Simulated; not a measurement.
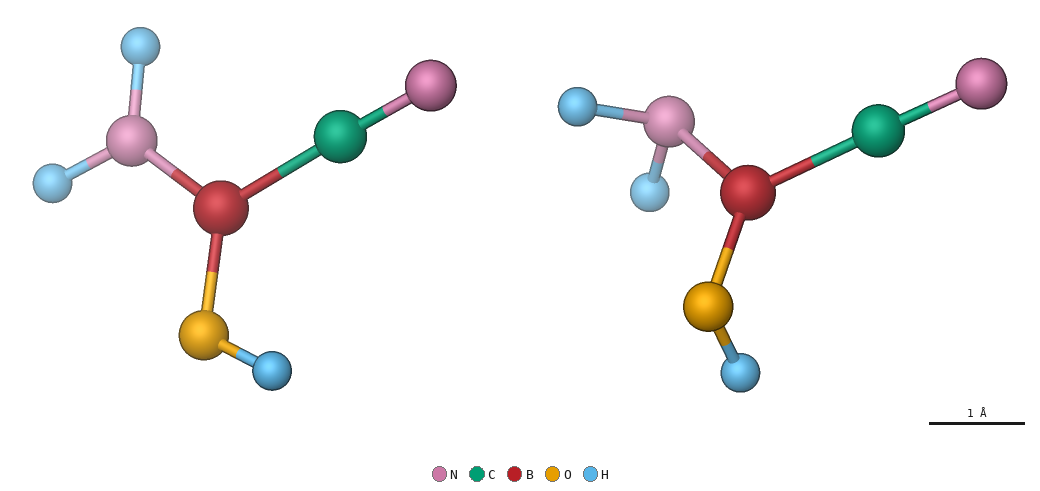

Two geometries of CH3BN2O (coarse preliminary run), drawn at one scale. One is the start of a relaxation, the other its converged end. The picture is a ball-and-stick view, seen at a tilt.

Theory: RKS PBE-D4/def2-SVP. (force threshold 0.03 eV/Å; at most 200 steps)

Q: Which geometry has the lower energy?

A: The left one is the relaxed one. The start comes from a force field. Over 12 geometry steps the energy falls by 1.946 eV. The largest force component goes from 3.3 to 0.015 eV/Å. The atom that moves furthest after the best rigid fit is an H atom (1.22 Å). Largest moves by element: H 1.22 Å, O 0.67 Å, N 0.36 Å, B 0.25 Å, C 0.20 Å. Some distances before and after: B–N 1.558 → 1.404 Å, H–N 1.091 → 1.017 Å, B–O 1.431 → 1.374 Å, C–N 1.224 → 1.173 Å. Among the angles between lasting bonds that change: B–N–H 103.1° → 123.3°, B–N–H 103.7° → 121.9°, H–N–H 103.7° → 114.9°. Among other motions, groups turn about B–O by about 90°.

The run behind this (8 atoms in its input) took 19 s of wall time on 2 threads of Arm Neoverse V1. The command was `dft run in.yaml --threads 2 --pin off --events-out ev --progress --plain --max-ram 4352MiB`. The host was shared, and the program was a development build.
